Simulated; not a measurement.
# 2H-TaSSe bilayer (like faces together) in a perpendicular field

What dipole does a perpendicular field induce in the 2H-TaSSe bilayer (like faces together)? A positive field points along +c.

Main program and level: unnamed code; plane-wave DFT, LDA, built-in PAW.

### 1. Starting point

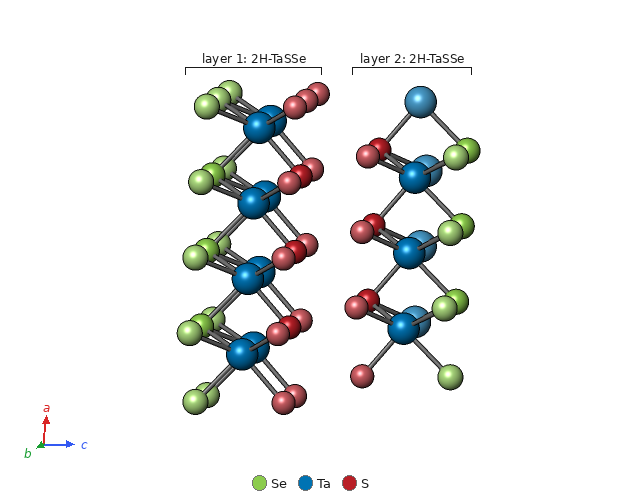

The cell as given, from the side, with the c axis across the page (selenium green, tantalum blue, sulfur red). 3×1×1 cells are drawn. Some periodic images of atoms are drawn too.

The cell holds 6 atoms: 2 Se, 2 Ta and 2 S. Its edges and angles: a = 3.405 Å, b = 3.405 Å, c = 51.449 Å, α = 90.0°, β = 90.0°, γ = 120.0°. Regions: layer 1: 2H-TaSSe, 3 atoms (1 Se, 1 Ta and 1 S); layer 2: 2H-TaSSe, 3 atoms (1 Se, 1 Ta and 1 S). Vacuum lies along c.

### 2. Relaxing the slab

The starting cell is a guess, so the in-plane lattice and the atoms are relaxed first, with the slab cut off from its images along the normal.

input.yaml reads:

```yaml
crystal:
  lattice:
    - [3.405, 0.0, 0.0]
    - [-1.7025, 2.9488164999, 0.0]
    - [0.0, 0.0, 51.4490768303]
  atoms:
    - { symbol: Se, position: [0.3333333333, 0.6666666667, 0.4003959112] }
    - { symbol: Ta, position: [0.0, 0.0, 0.4377721496], spin: 1.0 }
    - { symbol: S, position: [0.3333333333, 0.6666666667, 0.4708449579] }
    - { symbol: Se, position: [0.6666666667, 0.3333333333, 0.5996040888] }
    - { symbol: Ta, position: [0.3333333333, 0.6666666667, 0.5622278504], spin: 1.0 }
    - { symbol: S, position: [0.6666666667, 0.3333333333, 0.5291550421] }
  periodic: [true, true, false]
magnetization:
  spin_polarized: true
kpoints:
  mp_grid: { grid: [12, 12, 1] }
hamiltonian:
  xc: lda
scf:
  occupations: { method: fermi_dirac, width: 0.05 }
  convergence: { dr2_threshold: 1.0e-09 }
relax:
  f_tol: 0.004
  max_steps: 90
  cell: {}
output:
  write_potential: true
  write_density: true
  volumetric_format: npy
```

On the command line:

```
dft run input.yaml --threads 4 --pin off --max-ram 6144MiB --backend cpu --events-out ev --progress --plain --runs-dir out
```

Numbers of over 12 decimals in the logs are rounded to 6 here.

Output:

```text
Warning: relax.cell: scf.convergence.dr2_threshold = 1e-9 eV is looser than the 1.46332500494e-10 eV advised for a relaxation that steers and ends on the stress (1e-10 eV for each atom of the cell: 6, times the square of relax.cell.stress_2d_tol = 0.05 N/m over 20.2 Å (the atoms' height at the walk's start and 5 Å past either face), 2.469e-2 GPa, over a crystal's default 0.05). What an SCF threshold leaves in a stress goes as its square root, and in the free energy as the threshold itself, and one threshold admits the most on a small cell: [figures from the program's tests cut] Set scf.convergence.dr2_threshold to 1.46332500494e-10 eV or tighter. [rest of the remark cut]
Engine: dft, x86_64-unknown-linux-gnu
Pseudopotentials: kind: paw
Pseudopotential: Se, paw, valence charge 16, recommended cutoff 420 eV (normal), Se.paw
Pseudopotential: Ta, paw, valence charge 13, recommended cutoff 420 eV (normal), Ta.paw
Pseudopotential: S, paw, valence charge 6, recommended cutoff 420 eV (normal), S.paw
Functional definition: SPW92
  exchange = slater_x
  correlation = pw_c
Crystal: 6 atoms, lattice volume = 516.586 Å³
Basis set: ecut = 420 eV, 10131 PW (Γ)
Bands: 44, of which v1, the nominal top of the filled ones, is band 35 counted from 1 (34 counted from 0)
Symmetry: 6 space group operations
Space group: P3m1 (ITA 156), of the structure as read, at distance tolerance 8.0e-5 Å
Magnetic group: BNS 156.49 (UNI 1279), of the structure as read, at distance tolerance 8.0e-5 Å
k-points: 19 of 144 (time reversal used)
Non-local potential: Se, projectors of the file, l = 0: 2, l = 1: 2, l = 2: 3, l = 3: 1
Non-local potential: Ta, projectors of the file, l = 0: 3, l = 1: 2, l = 2: 2, l = 3: 1
Non-local potential: S, projectors of the file, l = 0: 2, l = 1: 2, l = 2: 2
PAW form: soft (Blöchl's): semilocal exchange-correlation on the pseudo side does not see the compensation charge
PAW frozen core: Se, regenerated for the run's functional, and the local potential with it (the file was generated under x = pbe(κ = 0.804, μ = 0.219515), c = pbe(β = 0.066725))
PAW frozen core: Ta, regenerated for the run's functional, and the local potential with it (the file was generated under x = pbe(κ = 0.804, μ = 0.219515), c = pbe(β = 0.066725))
PAW frozen core: S, regenerated for the run's functional, and the local potential with it (the file was generated under x = pbe(κ = 0.804, μ = 0.219515), c = pbe(β = 0.066725))
PAW one-centre angular grid: Se, 590 points (default); XC on 64 Gauss nodes
PAW one-centre angular grid: Ta, 590 points (default); XC on 64 Gauss nodes
PAW one-centre angular grid: S, 110 points (default); XC on 64 Gauss nodes
Initial density: superposition of atomic densities (neutral atoms: chi_scale 0, normalization atom)
Starting moments: Σ|m| = 2 μB on 2 of 6 sites
Initial wavefunctions: pseudopotential atomic-orbital guess
Functional: x = slater, c = lda
SCF iter   1: F=—  HF=-31875.780576 eV  |F-HF|=—  |Δ(HF+E_count)|=         —  Δρ=1.14e-2 (↑1.14e-2 ↓9.03e-3)  dr2=2.97e0  dr2_m=5.98e-2  M=1.340 μB ∫|m|=1.472 μB  β_m=0.30  ethr=3.10e-3  ⟨swp⟩=14.7  Hψ=9960  notcnv=0
Mixer restart at iter 1: flushing history
preconditioner: auto → LDOS  [metal: Δε(μ)=0.033 eV  Ē_g=8.109 eV  σ=0.050 eV  W_gap=0.16  n_scr=32 (ndim 8)  ℏωp=9.5 eV  f_vac=0.724  D(μ)=3.06/eV (n_scr^D=16)]
spin=Collinear: LDOS preconditioning applied to the charge; magnetization (m = ρ↑ − ρ↓) channel mixes plain (no charge-response kernel on spin).
SCF iter   2: F=—  HF=-31875.122818 eV  |F-HF|=—  |Δ(HF+E_count)|=   6.58e-1  Δρ=7.61e-3 (↑7.61e-3 ↓5.80e-3)  dr2=1.11e0  dr2_m=3.24e-2  M=1.288 μB ∫|m|=1.394 μB  β_m=0.50  ethr=3.10e-3  ⟨swp⟩=2.5  Hψ=2684  notcnv=0  defer=94
SCF iter   3: F=—  HF=-31874.867956 eV  |F-HF|=—  |Δ(HF+E_count)|=   2.55e-1  Δρ=2.33e-3 (↑2.33e-3 ↓2.02e-3)  dr2=4.76e-2  dr2_m=6.54e-3  M=1.124 μB ∫|m|=1.177 μB  β_m=0.64  ethr=1.58e-3  ⟨swp⟩=3.9  Hψ=3374  notcnv=0  defer=94
SCF iter   4: F=—  HF=-31874.913910 eV  |F-HF|=—  |Δ(HF+E_count)|=         —  Δρ=2.27e-3 (↑2.27e-3 ↓1.84e-3)  dr2=4.55e-3  dr2_m=1.94e-2  M=0.677 μB ∫|m|=0.693 μB  β_m=0.64  ethr=6.80e-5  ⟨swp⟩=3.2  Hψ=3477  notcnv=0  defer=100
SCF iter   5: F=—  HF=-31874.914656 eV  |F-HF|=—  |Δ(HF+E_count)|=   7.45e-4  Δρ=1.26e-3 (↑1.21e-3 ↓1.26e-3)  dr2=4.56e-4  dr2_m=7.11e-3  M=0.525 μB ∫|m|=0.535 μB  β_m=0.82  ethr=6.49e-6  ⟨swp⟩=2.9  Hψ=3141  notcnv=0  defer=100
SCF iter   6: F=—  HF=-31874.919088 eV  |F-HF|=—  |Δ(HF+E_count)|=   4.43e-3  Δρ=4.72e-4 (↑4.72e-4 ↓4.51e-4)  dr2=4.38e-4  dr2_m=9.59e-4  M=0.236 μB ∫|m|=0.239 μB  β_m=0.82  ethr=6.51e-7  ⟨swp⟩=4.4  Hψ=4180  notcnv=0  defer=100
SCF iter   7: F=—  HF=-31874.919827 eV  |F-HF|=—  |Δ(HF+E_count)|=   7.39e-4  Δρ=2.23e-4 (↑2.02e-4 ↓2.23e-4)  dr2=5.24e-5  dr2_m=2.09e-4  M=0.116 μB ∫|m|=0.117 μB  β_m=0.91  ethr=6.26e-7  ⟨swp⟩=3.1  Hψ=3521  notcnv=0  defer=100
SCF iter   8: F=—  HF=-31874.920107 eV  |F-HF|=—  |Δ(HF+E_count)|=   2.79e-4  Δρ=3.39e-5 (↑3.18e-5 ↓3.39e-5)  dr2=1.93e-5  dr2_m=2.90e-6  M=-0.000 μB ∫|m|=0.003 μB  β_m=0.94  ethr=7.48e-8  ⟨swp⟩=4.1  Hψ=4134  notcnv=0  defer=100
SCF iter   9: F=—  HF=-31874.920117 eV  |F-HF|=—  |Δ(HF+E_count)|=   9.90e-6  Δρ=1.74e-5 (↑1.65e-5 ↓1.74e-5)  dr2=1.36e-6  dr2_m=1.19e-6  M=-0.007 μB ∫|m|=0.007 μB  β_m=0.91  ethr=2.75e-8  ⟨swp⟩=3.3  Hψ=3272  notcnv=0  defer=100
SCF iter  10: F=—  HF=-31874.920119 eV  |F-HF|=—  |Δ(HF+E_count)|=   1.93e-6  Δρ=3.46e-6 (↑3.46e-6 ↓3.06e-6)  dr2=1.97e-7  dr2_m=2.37e-8  M=-0.001 μB ∫|m|=0.001 μB  β_m=0.85  ethr=1.95e-9  ⟨swp⟩=3.3  Hψ=3630  notcnv=0  defer=100
SCF iter  11: F=—  HF=-31874.920119 eV  |F-HF|=—  |Δ(HF+E_count)|=   1.57e-7  Δρ=1.24e-6 (↑1.24e-6 ↓1.24e-6)  dr2=3.54e-8  dr2_m=2.21e-9  M=-0.000 μB ∫|m|=0.000 μB  β_m=0.92  ethr=2.81e-10  ⟨swp⟩=3.4  Hψ=3544  notcnv=0  defer=100
SCF iter  12: F=—  HF=-31874.920119 eV  |F-HF|=—  |Δ(HF+E_count)|=   4.56e-8  Δρ=4.93e-7 (↑3.94e-7 ↓4.93e-7)  dr2=6.44e-9  dr2_m=3.94e-10  M=0.000 μB ∫|m|=0.000 μB  β_m=0.86  ethr=5.06e-11  ⟨swp⟩=3.0  Hψ=2871  notcnv=0  defer=100
SCF iter  13: F=—  HF=-31874.920119 eV  |F-HF|=—  |Δ(HF+E_count)|=  9.31e-10  Δρ=2.14e-7 (↑1.71e-7 ↓2.14e-7)  dr2=4.14e-10  dr2_m=1.32e-10  M=-0.000 μB ∫|m|=0.000 μB  β_m=0.93  ethr=9.20e-12  ⟨swp⟩=3.2  Hψ=3092  notcnv=0  defer=100
SCF iter  14: F=-31874.920119 eV  HF=-31874.920119 eV  |F-HF|=7.06e-10  |Δ(HF+E_count)|=  2.33e-10  Δρ=7.43e-8 (↑7.43e-8 ↓5.20e-8)  dr2=2.14e-10  dr2_m=1.08e-11  M=-0.000 μB ∫|m|=0.000 μB  ethr=1.00e-12  ⟨swp⟩=7.9  Hψ=11402  notcnv=0
[...]
relax step   5: F+E_penalty+E_count = -31876.56432477 eV  Δ(F+E_penalty+E_count) = -1.228e-3 eV  max|allowed force component| = 3.273e-2 eV/Å  Δτ_max = 0.0913 Å  P = -0.462 N/m  Ω = 495.925 Å³  energy of the carried Pulay correction = +8.389e-4 eV  fix = [c, alpha, beta]  reactions: c -0.000 N/m  (10 SCF iters, accepted)
[...]
relax step   6: F+E_penalty+E_count = -31876.56661680 eV  Δ(F+E_penalty+E_count) = -2.292e-3 eV  max|allowed force component| = 9.233e-3 eV/Å  Δτ_max = 0.0350 Å  P = -0.015 N/m  Ω = 494.673 Å³  energy of the carried Pulay correction = +8.908e-4 eV  fix = [c, alpha, beta]  reactions: c -0.000 N/m  (9 SCF iters, accepted)
[...]
relax step   7: F+E_penalty+E_count = -31876.56666666 eV  Δ(F+E_penalty+E_count) = -4.986e-5 eV  max|allowed force component| = 2.103e-3 eV/Å  Δτ_max = 0.0056 Å  P = +0.002 N/m  Ω = 494.664 Å³  energy of the carried Pulay correction = +8.912e-4 eV  fix = [c, alpha, beta]  reactions: c +0.000 N/m  (8 SCF iters, accepted)
Initial wavefunctions: pseudopotential atomic-orbital guess (no wavefunctions were taken with the density)
iter 1 solved again at ethr=9.64e-8 eV; its pass at ethr=3.10e-3 eV (dr2=6.75e-5 eV) is discarded
SCF iter   1: F=—  HF=-31876.565888 eV  |F-HF|=—  |Δ(HF+E_count)|=         —  Δρ=1.06e-5 (↑1.06e-5 ↓1.06e-5)  dr2=2.53e-7  dr2_m=4.01e-13  M=0.000 μB ∫|m|=0.000 μB  β_m=0.65  ethr=9.64e-8  ⟨swp⟩=6.6  Hψ=18806  notcnv=0
preconditioner: auto → LDOS  [metal: Δε(μ)=0.039 eV  Ē_g=8.697 eV  σ=0.050 eV  W_gap=0.19  n_scr=26 (ndim 8)  ℏωp=9.7 eV  f_vac=0.747  D(μ)=4.73/eV (n_scr^D=20)]
spin=Collinear: LDOS preconditioning applied to the charge; magnetization (m = ρ↑ − ρ↓) channel mixes plain (no charge-response kernel on spin).
SCF iter   2: F=—  HF=-31876.565768 eV  |F-HF|=—  |Δ(HF+E_count)|=   1.21e-4  Δρ=3.92e-6 (↑3.92e-6 ↓3.92e-6)  dr2=9.32e-8  dr2_m=9.79e-14  M=0.000 μB ∫|m|=0.000 μB  β_m=0.49  ethr=3.62e-10  ⟨swp⟩=4.1  Hψ=4622  notcnv=0
SCF iter   3: F=—  HF=-31876.565768 eV  |F-HF|=—  |Δ(HF+E_count)|=   5.25e-9  Δρ=1.94e-6 (↑1.94e-6 ↓1.94e-6)  dr2=1.02e-8  dr2_m=3.41e-14  M=0.000 μB ∫|m|=0.000 μB  β_m=0.62  ethr=1.33e-10  ⟨swp⟩=2.5  Hψ=3046  notcnv=0
SCF iter   4: F=—  HF=-31876.565768 eV  |F-HF|=—  |Δ(HF+E_count)|=   8.36e-9  Δρ=2.06e-7 (↑2.06e-7 ↓2.06e-7)  dr2=1.89e-10  dr2_m=6.67e-15  M=0.000 μB ∫|m|=0.000 μB  β_m=0.65  ethr=1.45e-11  ⟨swp⟩=2.6  Hψ=2741  notcnv=0
SCF iter   5: F=-31876.565768 eV  HF=-31876.565768 eV  |F-HF|=4.00e-11  |Δ(HF+E_count)|=  3.75e-10  Δρ=3.54e-8 (↑3.54e-8 ↓3.52e-8)  dr2=1.87e-11  dr2_m=1.01e-15  M=0.000 μB ∫|m|=0.000 μB  ethr=1.00e-12  ⟨swp⟩=11.7  Hψ=12771  notcnv=0
the starting moments were not kept: the SCF closed with an absolute magnetisation of 1.3e-7 μB, where they sum to 2 μB in size (2 sites). That is at most 0.1 of that sum. Measured as dr2_m measures the in/out step, that magnetisation stands 1.1e-15 eV from none, at or under the dr2_threshold of 1.0e-9 eV: it is no larger than a step whose dr2_m would equal this threshold.
SCF 8 converged in 5 iterations: F = -31876.565768 eV  dr2 = 1.87e-11
relax step   8: F+E_penalty+E_count = -31876.56576788 eV  Δ(F+E_penalty+E_count) = +8.988e-4 eV  max|allowed force component| = 2.081e-3 eV/Å  Δτ_max = 0.0000 Å  P = -0.000 N/m  Ω = 494.664 Å³  fix = [c, alpha, beta]  reactions: c -0.000 N/m  stress off target by 2.54e-4 N/m on what of the cell is left free  SCF on the basis re-selected at this cell (its energy is not comparable with the rows above)  (5 SCF iters)
basis re-selected at this cell: Δ(F+E_penalty+E_count) = +8.988e-4 eV, ΔP = -0.002 N/m vs the last step (what re-selecting the basis moved, of the pressure what is left beyond the Pulay correction that the steps carried, after the strain that the cell walked since its last selection, with what the two solves' SCF thresholds leave and, on support functions, any second-order correction that the steps lacked; it is no m [...]
WARN: The output density's exchange-correlation potential varies sharply where the density is thin. Do not read a vacuum level from v_tot or v_xc, or from such a field of the output density. On a cell that repeats whose density bears no net charge and no dipole along the vacuum's axis use v_es (v_loc + v_h of the components); under efield.dipole_correction with no amplitude use v_es + v_field, which holds any externa [...]
SCF converged after 5 iterations
Magnetization: 0.0000 μB (35.0000 up, 35.0000 down)
Absolute magnetization: 0.0000 μB (∫|ρ↑−ρ↓|, with the PAW one-centre terms)
Spin contamination: 0.0000 ħ² per cell (⟨S²⟩ above its minimum at these occupations)
Per-site moments (μB) at R_I (Å): [(6.093856246165374e-10, 1.062032), (3.3096105970763356e-8, 1.005144), (5.208769899491521e-9, 1.005144), (-8.260495238871933e-11, 1.060957), (2.1600528350931426e-8, 1.005583), (3.3810901102212892e-9, 1.005583)]
Free energy (F): -31876.565768 eV
Harris-Foulkes:  -31876.565768 eV  (|F-HF|=4.00e-11)
Internal energy: -31876.526640 eV  (E = F + TS)
E sigma→0 (E₀):  -31876.546204 eV
Entropy (-TS):   -0.039128 eV (-6.521 meV/atom)
Fermi energy:    -5.746485 eV
--- Per-component energies (eV) ---
  E_band       = -2205.528448
  E_kinetic    = 1191.890942
  E_local      = -407469.973126  (includes V_loc(G=0)·N_el)
  E_nonlocal   = -1078.914741
  E_hartree    = 202878.389325
  E_xc         = -836.636724
  E_vxc        = -784.786565  (∫ρ·V_xc dr)
  E_paw        = -21089.556556  (= ΣΔE_a)
  E_vpaw       = 179.476427  (= ΣTr[D̂ρ^β])
  E_aug_tail   = -0.000891  (compensation charges beyond the density's cutoff)
  E_ewald      = 194523.016206
  E_core_change = 5.258925  (= ΣΔE_core)
  E_smearing   = -0.039128  (= −TS)
  E_closure    = -0.000000  (closes the sum)
  Σ components = -31876.565768   (vs F -31876.565768, Δ=0.00e0)
--- Forces (eV/Å), atoms counted from 1 ---
  atom   1  Se     0.00000000    -0.00000000    -0.00034662
  atom   2  Ta    -0.00000000    -0.00000000     0.00160003
  atom   3  S      0.00000000    -0.00000000     0.00029025
  atom   4  Se     0.00000000    -0.00000000     0.00062188
  atom   5  Ta     0.00000000    -0.00000000    -0.00203916
  atom   6  S      0.00000000    -0.00000000     0.00012495
  max |Σ_I F_I| component: 2.51e-4 eV/Å
--- 2D stress c σ (N/m, compression-positive) ---
       -0.000254      -0.000000      -0.000000
        0.000000      -0.000254       0.000000
       -0.000000       0.000000      -0.000000
  P = ½ c Tr σ = -0.0003 N/m
--- Band table (eV; the first three rows and the last of 38) ---
  k-point 0 ↑: bands = [... 31 lower, -6.5813, -6.5559, -6.5559, -5.1297, -4.2182, -2.4467, -2.4467, -2.3275, ... 5 higher]
  k-point 1 ↑: bands = [... 31 lower, -6.6900, -6.6596, -6.5550, -5.1624, -4.5063, -2.6041, -2.5567, -2.4085, ... 5 higher]
  k-point 2 ↑: bands = [... 31 lower, -6.9363, -6.9012, -6.6326, -5.3695, -5.1501, -3.0078, -2.8550, -2.5968, ... 5 higher]
  k-point 18 ↓: bands = [... 31 lower, -8.5242, -7.5420, -7.4583, -5.0987, -5.0977, -3.4148, -3.3888, -1.8329, ... 5 higher]
  the weakly bound empty levels are not read free of the cell's end (no_gap_told)
--- Relaxed structure (7 steps of the walk, 7 accepted, 1 SCFs on fresh bases) ---
  F+E_penalty+E_count = -31876.56576788 eV   max|allowed force component| = 2.081e-3 eV/Å   (the final SCF, on the basis selected at the relaxed cell)
  cell:  # Å, volume = 494.6640 Å³
    - [3.331970, 0.0, 0]
    - [-1.665985, 2.885570, 0]
    - [0, 0, 51.4490768303]
  atoms:
    - { symbol: Se, position: [0.333333, 0.666667, 0.410567] }
    - { symbol: Ta, position: [-6.778070860255825e-18, -3.392348130790113e-17, 0.443826] }
    - { symbol: S, position: [0.333333, 0.666667, 0.472896] }
    - { symbol: Se, position: [0.666667, 0.333333, 0.589394] }
    - { symbol: Ta, position: [0.333333, 0.666667, 0.556211] }
    - { symbol: S, position: [0.666667, 0.333333, 0.527107] }
```

The job ended after 2.2 min (4 threads of Intel Xeon Platinum 8488C (Sapphire Rapids), shared host; peak memory 1.3 GiB).

Step by step:

| step | energy less that of the first step (eV) | largest force component (eV/Å) | volume (Å³) |
| --- | --- | --- | --- |
| 1 | 0.0000 | 2.9675 | 516.59 |
| 2 | -1.5021 | 0.7548 | 507.75 |
| 3 | -1.6141 | 0.2430 | 487.64 |
| 4 | -1.6430 | 0.0595 | 494.20 |
| 5 | -1.6442 | 0.0327 | 495.92 |
| 6 | -1.6465 | 0.0092 | 494.67 |
| 7 | -1.6465 | 0.0021 | 494.66 |
| 8* | -1.6456 | 0.0021 | 494.66 |

Relaxation steps marked * repeat the geometry before them on a plane-wave basis chosen anew for their cell, so energy and pressure can jump there.

Forces are held to the 6 operations that the run works with; a distortion that breaks them can't arise in this run.

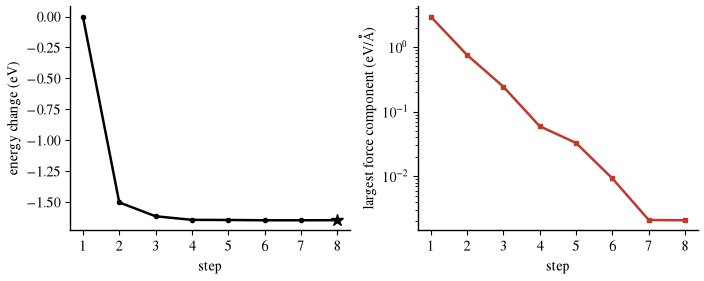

Energy and largest force along the relaxation. Stars mark steps on a basis chosen anew.

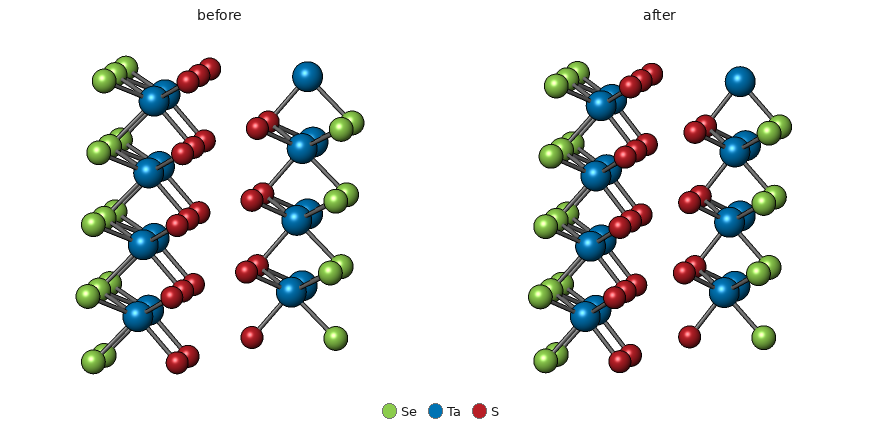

The structure before and after the relaxation, drawn at the same scale.

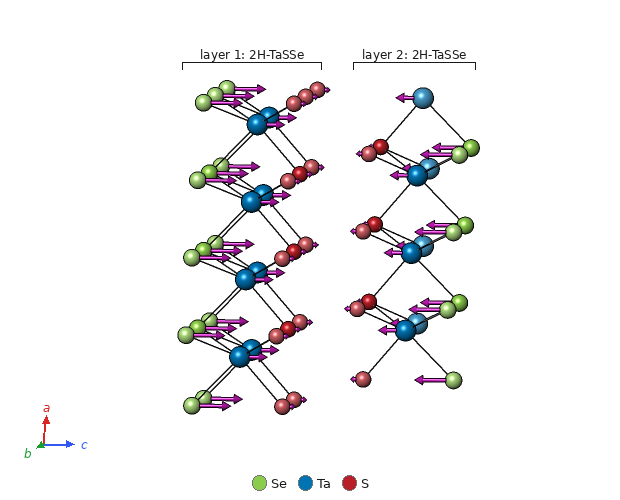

Displacements in the relaxation, exaggerated, measured against the changing cell; the longest in the cell stands for 0.53 Å. 3×1×1 cells are drawn. Some periodic images of atoms are drawn too.

| cell as run | before | after | change |
| --- | --- | --- | --- |
| a (Å) | 3.405 | 3.332 | -2.1 % |
| b (Å) | 3.405 | 3.332 | -2.1 % |

The atoms that moved most (Å, along periodic axes as changes of fractional coordinates times the final cell, across vacuum about the mean position):

| atom | dx | dy | dz | length |
| --- | --- | --- | --- | --- |
| Se4 | 0.000 | 0.000 | -0.525 | 0.525 |
| Se1 | 0.000 | 0.000 | 0.523 | 0.523 |
| Ta2 | 0.000 | 0.000 | 0.311 | 0.311 |
| Ta5 | 0.000 | 0.000 | -0.310 | 0.310 |
| S3 | 0.000 | 0.000 | 0.106 | 0.106 |
| S6 | 0.000 | 0.000 | -0.105 | 0.105 |

Final coordinates:

```xyz
6
Lattice="3.3320 0.0000 0.0000 -1.6660 2.8856 0.0000 0.0000 0.0000 51.4491" Properties=species:S:1:pos:R:3
Se    0.0000    1.9237   21.1233
Ta    0.0000    0.0000   22.8344
S     0.0000    1.9237   24.3300
Se    1.6660    0.9619   30.3238
Ta    0.0000    1.9237   28.6165
S     1.6660    0.9619   27.1192
```

This step gave:

```yaml
energy_at_zero_smearing: -31876.5462 eV
```

The lattice constant a goes from 3.405 to 3.332 Å.

[end of part 1 of 3]

[Logs are printed without paths, hosts, clocks, repeated set-up lines and the standing remarks that a program may print on its own settings, such as how far it seeks lower states.]

[Hosts, paths, dates, database ids (printed as entryN), source tags and the programs' standing remarks are cut or masked in the printed files.]

[Maps of the electrostatic potential energy from the program leave out the sawtooth potential of an applied field or a dipole correction, so their vacuum need not be flat; planar profiles and work functions include it.]
